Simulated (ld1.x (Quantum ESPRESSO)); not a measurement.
# Pseudopotential generation for zinc: TM, PBE, part 2 of 2

Task: generate the file, and judge it by its errors in other configurations, its logarithmic derivatives, its ghosts and its cutoff.

ld1.x (Quantum ESPRESSO) 7.5; PBE, scalar-relativistic. Step numbers count through all parts.

## Step 3: Configuration tests

Input file Zn.test.in:

```
 &input
   title='Zn', zed=30., rel=1, dft='PBE', iswitch=2,
   config='[Ar] 3d10 4s1 4p0'
 /
 &test
   file_pseudo='Zn.UPF', nconf=8,
   configts(1)='3s2 3p6 3d10 4s1 4p0',
   configts(2)='3s2 3p6 3d10 4s2 4p0',
   configts(3)='3s2 3p6 3d10 4s0 4p0',
   configts(4)='3s2 3p6 3d9 4s0 4p0',
   configts(5)='3s2 3p6 3d10 4s1 4p1',
   configts(6)='3s2 3p6 3d10 4s1.5 4p0',
   configts(7)='3s1 3p6 3d10 4s2 4p0',
   configts(8)='3s2 3p6 3d9 4s2 4p1'
 /
```

Command:

```console
$ ld1.x < Zn.test.in > Zn.test.out
```

Zn.test.out, the pseudopotential blocks:

```text
     ---------------------- Testing the pseudopotential ----------------------

     Zn
     scalar relativistic calculation

     atomic number is 30.00   valence charge is 20.00
     dft =PBE   lsd =0 sic =0 latt =0  beta=0.20 tr2=1.0E-14
     mesh =1201 r(mesh) =  99.36527 xmin = -7.00 dx = 0.01250

     n l     nl             e AE (Ry)        e PS (Ry)    De AE-PS (Ry)
     1 0     3S   1( 2.00)      -10.20896      -10.20897        0.00001
     2 1     3P   1( 6.00)       -6.84159       -6.84161        0.00003
     3 2     3D   1(10.00)       -1.45234       -1.45222       -0.00012
     2 0     4S   1( 1.00)       -1.02881       -1.07608        0.04727  !
     3 1     4P   1( 0.00)       -0.57164       -0.57343        0.00179

     eps = 5.2E-15  iter = 14

     Etot =   -3591.314101 Ry,   -1795.657050 Ha,  -48862.317563 eV
     Etotps =  -504.189529 Ry,    -252.094764 Ha,   -6859.848003 eV

     Ekin =     288.235929 Ry,     144.117964 Ha,    3921.649590 eV
     Encl =   -1090.530775 Ry,    -545.265388 Ha,  -14837.427071 eV
     Ehrt =     389.570649 Ry,     194.785325 Ha,    5300.378704 eV
     Ecxc =     -94.584035 Ry,     -47.292017 Ha,   -1286.881351 eV
     (Ecc =     -48.901703 Ry,     -24.450851 Ha,    -665.341560 eV)
     Epseu=       3.118704 Ry,       1.559352 Ha,      42.432125 eV

     ---------------------- End of pseudopotential test ----------------------

     ---------------------- Testing the pseudopotential ----------------------

     Zn
     scalar relativistic calculation

     atomic number is 30.00   valence charge is 20.00
     dft =PBE   lsd =0 sic =0 latt =0  beta=0.20 tr2=1.0E-14
     mesh =1201 r(mesh) =  99.36527 xmin = -7.00 dx = 0.01250

     n l     nl             e AE (Ry)        e PS (Ry)    De AE-PS (Ry)
     1 0     3S   1( 2.00)       -9.49837       -9.46798       -0.03039  !
     2 1     3P   1( 6.00)       -6.12995       -6.10042       -0.02953  !
     3 2     3D   1(10.00)       -0.74529       -0.71594       -0.02935  !
     2 0     4S   1( 2.00)       -0.43941       -0.45259        0.01318  !
     3 1     4P   1( 0.00)       -0.08200       -0.06576       -0.01624  !

     eps = 2.2E-15  iter = 13

     Etot =   -3592.040867 Ry,   -1796.020433 Ha,  -48872.205716 eV
     Etotps =  -504.945845 Ry,    -252.472922 Ha,   -6870.138208 eV
     dEtot_ae =      -0.726766 Ry
     dEtot_ps =      -0.756316 Ry,   Delta E=       0.029550 Ry

     Ekin =     287.165696 Ry,     143.582848 Ha,    3907.088333 eV
     Encl =   -1105.220374 Ry,    -552.610187 Ha,  -15037.289241 eV
     Ehrt =     403.888227 Ry,     201.944113 Ha,    5495.179268 eV
     Ecxc =     -95.092328 Ry,     -47.546164 Ha,   -1293.797033 eV
     (Ecc =     -48.901703 Ry,     -24.450851 Ha,    -665.341560 eV)
     Epseu=       4.312935 Ry,       2.156467 Ha,      58.680464 eV

     ---------------------- End of pseudopotential test ----------------------

     ---------------------- Testing the pseudopotential ----------------------

     Zn
     scalar relativistic calculation

     atomic number is 30.00   valence charge is 20.00
     dft =PBE   lsd =0 sic =0 latt =0  beta=0.20 tr2=1.0E-14
     mesh =1201 r(mesh) =  99.36527 xmin = -7.00 dx = 0.01250

     n l     nl             e AE (Ry)        e PS (Ry)    De AE-PS (Ry)
     1 0     3S   1( 2.00)      -11.03312      -11.07072        0.03760  !
     2 1     3P   1( 6.00)       -7.66650       -7.70253        0.03603  !
     3 2     3D   1(10.00)       -2.26787       -2.30353        0.03566  !
     2 0     4S   1( 0.00)       -1.69262       -1.78100        0.08839  !
     3 1     4P   1( 0.00)       -1.15083       -1.18499        0.03416  !

     eps = 4.7E-16  iter =  9

     Etot =   -3589.958585 Ry,   -1794.979293 Ha,  -48843.874834 eV
     Etotps =  -502.766816 Ry,    -251.383408 Ha,   -6840.491006 eV
     dEtot_ae =       1.355516 Ry
     dEtot_ps =       1.422713 Ry,   Delta E=      -0.067197 Ry

     Ekin =     289.652380 Ry,     144.826190 Ha,    3940.921396 eV
     Encl =   -1073.352908 Ry,    -536.676454 Ha,  -14603.710279 eV
     Ehrt =     373.728264 Ry,     186.864132 Ha,    5084.832067 eV
     Ecxc =     -94.003708 Ry,     -47.001854 Ha,   -1278.985605 eV
     (Ecc =     -48.901703 Ry,     -24.450851 Ha,    -665.341560 eV)
     Epseu=       1.209157 Ry,       0.604578 Ha,      16.451414 eV

     ---------------------- End of pseudopotential test ----------------------

     ---------------------- Testing the pseudopotential ----------------------

     Zn
     scalar relativistic calculation

     atomic number is 30.00   valence charge is 20.00
     dft =PBE   lsd =0 sic =0 latt =0  beta=0.20 tr2=1.0E-14
     mesh =1201 r(mesh) =  99.36527 xmin = -7.00 dx = 0.01250

     n l     nl             e AE (Ry)        e PS (Ry)    De AE-PS (Ry)
     1 0     3S   1( 2.00)      -12.57409      -12.62136        0.04727  !
     2 1     3P   1( 6.00)       -9.19206       -9.23644        0.04438  !
     3 2     3D   1( 9.00)       -3.72772       -3.77084        0.04312  !
     2 0     4S   1( 0.00)       -2.61361       -2.74788        0.13427  !
     3 1     4P   1( 0.00)       -1.95828       -2.00760        0.04932  !

     eps = 1.0E-15  iter =  9

     Etot =   -3586.979404 Ry,   -1793.489702 Ha,  -48803.341013 eV
     Etotps =  -499.747656 Ry,    -249.873828 Ha,   -6799.413244 eV
     dEtot_ae =       4.334696 Ry
     dEtot_ps =       4.441873 Ry,   Delta E=      -0.107176 Ry

     Ekin =     283.730627 Ry,     141.865314 Ha,    3860.351846 eV
     Encl =   -1040.704102 Ry,    -520.352051 Ha,  -14159.500638 eV
     Ehrt =     347.072553 Ry,     173.536277 Ha,    4722.162652 eV
     Ecxc =     -92.539458 Ry,     -46.269729 Ha,   -1259.063463 eV
     (Ecc =     -48.901703 Ry,     -24.450851 Ha,    -665.341560 eV)
     Epseu=       2.692723 Ry,       1.346361 Ha,      36.636358 eV

     ---------------------- End of pseudopotential test ----------------------

     ---------------------- Testing the pseudopotential ----------------------

     Zn
     scalar relativistic calculation

     atomic number is 30.00   valence charge is 20.00
     dft =PBE   lsd =0 sic =0 latt =0  beta=0.20 tr2=1.0E-14
     mesh =1201 r(mesh) =  99.36527 xmin = -7.00 dx = 0.01250

     n l     nl             e AE (Ry)        e PS (Ry)    De AE-PS (Ry)
     1 0     3S   1( 2.00)       -9.66343       -9.65693       -0.00650  !
     2 1     3P   1( 6.00)       -6.29548       -6.28883       -0.00665  !
     3 2     3D   1(10.00)       -0.90727       -0.90022       -0.00705  !
     2 0     4S   1( 1.00)       -0.54398       -0.57432        0.03034  !
     3 1     4P   1( 1.00)       -0.15440       -0.14346       -0.01094  !

     eps = 8.7E-15  iter = 16

     Etot =   -3591.667036 Ry,   -1795.833518 Ha,  -48867.119490 eV
     Etotps =  -504.536532 Ry,    -252.268266 Ha,   -6864.569222 eV
     dEtot_ae =      -0.352935 Ry
     dEtot_ps =      -0.347003 Ry,   Delta E=      -0.005932 Ry

     Ekin =     288.329648 Ry,     144.164824 Ha,    3922.924713 eV
     Encl =   -1101.430938 Ry,    -550.715469 Ha,  -14985.731342 eV
     Ehrt =     400.282318 Ry,     200.141159 Ha,    5446.118387 eV
     Ecxc =     -94.899951 Ry,     -47.449976 Ha,   -1291.179617 eV
     (Ecc =     -48.901703 Ry,     -24.450851 Ha,    -665.341560 eV)
     Epseu=       3.182391 Ry,       1.591196 Ha,      43.298636 eV

     ---------------------- End of pseudopotential test ----------------------

     ---------------------- Testing the pseudopotential ----------------------

     Zn
     scalar relativistic calculation

     atomic number is 30.00   valence charge is 20.00
     dft =PBE   lsd =0 sic =0 latt =0  beta=0.20 tr2=1.0E-14
     mesh =1201 r(mesh) =  99.36527 xmin = -7.00 dx = 0.01250

     n l     nl             e AE (Ry)        e PS (Ry)    De AE-PS (Ry)
     1 0     3S   1( 2.00)       -9.83764       -9.82145       -0.01619  !
     2 1     3P   1( 6.00)       -6.46974       -6.45408       -0.01567  !
     3 2     3D   1(10.00)       -1.08333       -1.06769       -0.01564  !
     2 0     4S   1( 1.50)       -0.72323       -0.75232        0.02909  !
     3 1     4P   1( 0.00)       -0.31180       -0.30243       -0.00937  !

     eps = 8.4E-16  iter = 19

     Etot =   -3591.751244 Ry,   -1795.875622 Ha,  -48868.265197 eV
     Etotps =  -504.645728 Ry,    -252.322864 Ha,   -6866.054915 eV
     dEtot_ae =      -0.437143 Ry
     dEtot_ps =      -0.456200 Ry,   Delta E=       0.019057 Ry

     Ekin =     287.652616 Ry,     143.826308 Ha,    3913.713213 eV
     Encl =   -1098.220643 Ry,    -549.110321 Ha,  -14942.053048 eV
     Ehrt =     396.969674 Ry,     198.484837 Ha,    5401.047564 eV
     Ecxc =     -94.849815 Ry,     -47.424907 Ha,   -1290.497473 eV
     (Ecc =     -48.901703 Ry,     -24.450851 Ha,    -665.341560 eV)
     Epseu=       3.802440 Ry,       1.901220 Ha,      51.734830 eV

     ---------------------- End of pseudopotential test ----------------------

     ---------------------- Testing the pseudopotential ----------------------

     Zn
     scalar relativistic calculation

     atomic number is 30.00   valence charge is 20.00
     dft =PBE   lsd =0 sic =0 latt =0  beta=0.20 tr2=1.0E-14
     mesh =1201 r(mesh) =  99.36527 xmin = -7.00 dx = 0.01250

     n l     nl             e AE (Ry)        e PS (Ry)    De AE-PS (Ry)
     1 0     3S   1( 1.00)      -10.84800      -10.80482       -0.04318  !
     2 1     3P   1( 6.00)       -7.46566       -7.41983       -0.04583  !
     3 2     3D   1(10.00)       -2.00586       -1.96717       -0.03869  !
     2 0     4S   1( 2.00)       -1.17466       -1.21826        0.04359  !
     3 1     4P   1( 0.00)       -0.66209       -0.64798       -0.01412  !

     eps = 7.7E-15  iter = 16

     Etot =   -3581.894532 Ry,   -1790.947266 Ha,  -48734.157799 eV
     Etotps =  -494.833065 Ry,    -247.416532 Ha,   -6732.546827 eV
     dEtot_ae =       9.419569 Ry
     dEtot_ps =       9.356464 Ry,   Delta E=       0.063105 Ry

     Ekin =     302.959432 Ry,     151.479716 Ha,    4121.973067 eV
     Encl =   -1076.670987 Ry,    -538.335494 Ha,  -14648.855047 eV
     Ehrt =     379.546999 Ry,     189.773499 Ha,    5163.999987 eV
     Ecxc =     -93.684838 Ry,     -46.842419 Ha,   -1274.647152 eV
     (Ecc =     -48.901703 Ry,     -24.450851 Ha,    -665.341560 eV)
     Epseu=      -6.983671 Ry,      -3.491835 Ha,     -95.017682 eV

     ---------------------- End of pseudopotential test ----------------------

     ---------------------- Testing the pseudopotential ----------------------

     Zn
     scalar relativistic calculation

     atomic number is 30.00   valence charge is 20.00
     dft =PBE   lsd =0 sic =0 latt =0  beta=0.20 tr2=1.0E-14
     mesh =1201 r(mesh) =  99.36527 xmin = -7.00 dx = 0.01250

     n l     nl             e AE (Ry)        e PS (Ry)    De AE-PS (Ry)
     1 0     3S   1( 2.00)      -10.15994      -10.12068       -0.03925  !
     2 1     3P   1( 6.00)       -6.77861       -6.74074       -0.03788  !
     3 2     3D   1( 9.00)       -1.33743       -1.29888       -0.03854  !
     2 0     4S   1( 2.00)       -0.63629       -0.66598        0.02969  !
     3 1     4P   1( 1.00)       -0.19071       -0.17203       -0.01868  !

     eps = 3.5E-15  iter = 21

     Etot =   -3591.140966 Ry,   -1795.570483 Ha,  -48859.961944 eV
     Etotps =  -504.061709 Ry,    -252.030855 Ha,   -6858.108929 eV
     dEtot_ae =       0.173135 Ry
     dEtot_ps =       0.127820 Ry,   Delta E=       0.045315 Ry

     Ekin =     281.989808 Ry,     140.994904 Ha,    3836.666787 eV
     Encl =   -1090.942900 Ry,    -545.471450 Ha,  -14843.034310 eV
     Ehrt =     392.446145 Ry,     196.223072 Ha,    5339.501810 eV
     Ecxc =     -94.307218 Ry,     -47.153609 Ha,   -1283.115063 eV
     (Ecc =     -48.901703 Ry,     -24.450851 Ha,    -665.341560 eV)
     Epseu=       6.752456 Ry,       3.376228 Ha,      91.871847 eV

     ---------------------- End of pseudopotential test ----------------------
```

Energies count from the reference configuration 3s2 3p6 3d10 4s1 4p0; the error is all-electron less pseudo.

```tsv
valence configuration	charge	ΔE all-electron (eV)	error AE − PS (meV)
3s2 3p6 3d10 4s2 4p0	0	-9.888	+402
3s2 3p6 3d10 4s0 4p0	+2	18.443	-914
3s2 3p6 3d9 4s0 4p0	+3	58.977	-1458
3s2 3p6 3d10 4s1 4p1	0	-4.802	-81
3s2 3p6 3d10 4s1.5 4p0	+0.5	-5.948	+259
3s1 3p6 3d10 4s2 4p0	+1	128.160	+859
3s2 3p6 3d9 4s2 4p1	0	2.356	+617
```

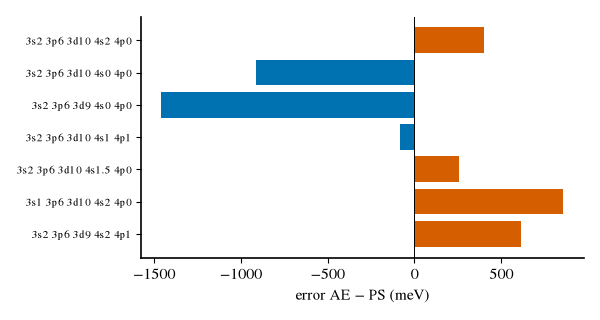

Error of the potential in each test configuration.

## Step 4: Scattering by logarithmic derivatives

Taken from the files of the generation run. The phase is arctan(r·u′/u) with u = r·R, unwrapped, with energies in Ry. A pole is an energy at which the radial function vanishes at the test radius. The pseudo phase is shifted by a multiple of π to meet the all-electron one at the reference energy. Levels narrower than the energy grid can be missing from the poles. The last column is the largest difference on the grid between −1 and +1 Ry.

| channel | radius (bohr) | reference (Ry) | poles AE | poles PS | window around the reference with phases within 0.05 rad (Ry) | largest difference near zero (rad) |
| --- | --- | --- | --- | --- | --- | --- |
| s | 1.15 | -10.21 | -8.53 | -8.55 | below -0.5 | 0.099 |
| p | 1.15 | -6.84 | -4.86 | -4.86 | the whole range | 0.005 |
| d | 1.15 | -1.45 | 0.95 | 0.96 | the whole range | 0.001 |

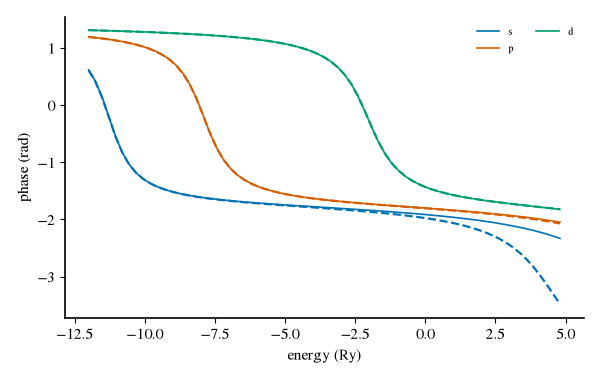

All-electron (solid) and pseudo (dashed) phases against energy.

## Step 5: Cutoff and ghost test in a Bessel basis

This step uses the generator's waves and projectors in a separate script. Basis: spherical Bessel functions vanishing at 20 bohr, q² up to the cutoff; potential fixed at the reference.

All-electron valence levels (Ry): 3s -10.2090, 4s -1.0288, 3p -6.8416, 4p -0.5716, 3d -1.4523. The lowest levels of each channel (Ry) by cutoff; the last column sums, over occupied levels, occupation times the distance from the level at 400 Ry. A positive value at high cutoff is not a bound level.

```tsv
cutoff (Ry)	s #1	s #2	p #1	p #2	d #1	f #1	Σ f·Δε (mRy)
8	-8.1850	-0.8082	-1.9917	-0.3208	-0.2035	-0.0495	45898.8
15	-9.6598	-0.9680	-3.5584	-0.4128	-0.2133	-0.0495	33291.7
25	-10.0693	-1.0500	-5.0872	-0.4843	-0.2264	-0.0495	23086.4
40	-10.0920	-1.0657	-6.2315	-0.5380	-0.2526	-0.0495	15897.6
55	-10.1447	-1.0659	-6.6715	-0.5615	-0.2900	-0.0495	12778.4
90	-10.2025	-1.0665	-6.8371	-0.5727	-0.4549	-0.0495	10019.7
120	-10.2040	-1.0698	-6.8410	-0.5734	-0.6697	-0.0495	7841.5
180	-10.2085	-1.0755	-6.8415	-0.5734	-1.1285	-0.0495	3235.7
260	-10.2089	-1.0761	-6.8416	-0.5734	-1.4015	-0.0495	503.9
400	-10.2090	-1.0761	-6.8416	-0.5734	-1.4519	-0.0495	0.0
```

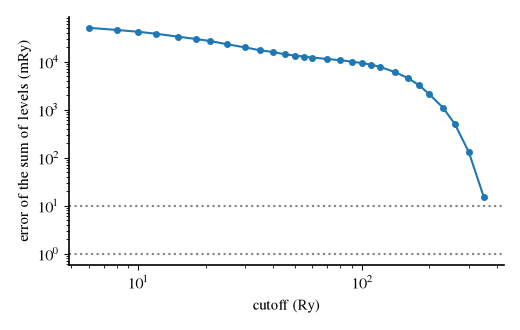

Occupation-weighted error of the valence levels against the cutoff; the dotted lines mark 10 and 1 mRy.

The sum stays within 10 mRy only somewhere over 300 Ry and within 1 mRy only somewhere over 300 Ry. The sum leaves out empty levels, which can need more. Ghost test: no level below the all-electron spectrum of its channel (s, p, d, f tested).

## Step 6: Results

The summary covers parts 1 to 2.

```
                                                quantity                               value
               cutoffs for 10 and 1 mRy, occupied levels         over 300 Ry and over 300 Ry
                                            bound ghosts                          none found
                       largest miss of a reference level                        643 meV (4s)
                            largest test error (AE − PS)  -1458 meV, for 3s2 3p6 3d9 4s0 4p0
largest phase difference near zero energy, channels read                           0.099 rad
```

Already in the reference configuration the 4s level is off by 643 meV; it has no partial wave or projector of its own. By total energies transferability is poor: the largest error is 1458 meV on 59.0 eV, for 3s2 3p6 3d9 4s0 4p0. That test lies far up in energy; among those under 40 eV, nearer to bonding, the largest error is 914 meV. By its cutoff, over 300 Ry for the looser tolerance, it is very hard. The slowest occupied level is 3d: taken alone it needs over 300 Ry to come within 1 mRy, against 180 Ry for 4s. No bound ghost shows below the valence levels. Near zero energy the largest phase difference among the channels read is 0.10 rad, in the s channel. These are tests on the free atom; a crystal test is still owed.

Time and hardware: the run behind this took 1.6 s on one thread of Arm Neoverse V1. The machine was shared, so the time is rough.
